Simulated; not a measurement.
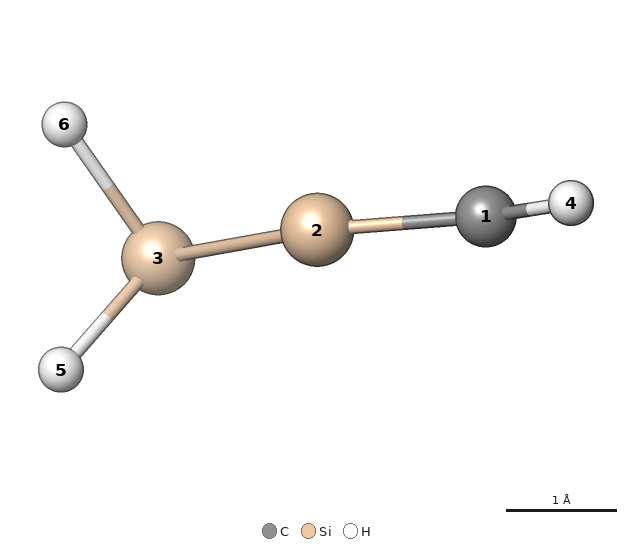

Orthographic view with a scale bar. State: charge −1, singlet. Computed geometry: PBE-D4/def2-SVPD optimisation. No frequency run is at hand to confirm it as a minimum.

Reconstruct the coordinates (Å) as seen: x to the right, y up, z towards the viewer, origin at the mean of the atomic positions.

```xyz
6
CH3Si2
C    1.91   0.16   1.00
Si   0.37   0.03   0.39
Si  -1.07  -0.22  -1.46
H    2.68   0.28   1.76
H   -1.96  -1.24  -0.68
H   -1.93   0.99  -1.01
```

Cost: the calculation behind this (6 atoms in its input) took 7.5 s (wall time) on 2 threads of Intel Xeon 6975P-C. The host was shared, and the program was a development build.
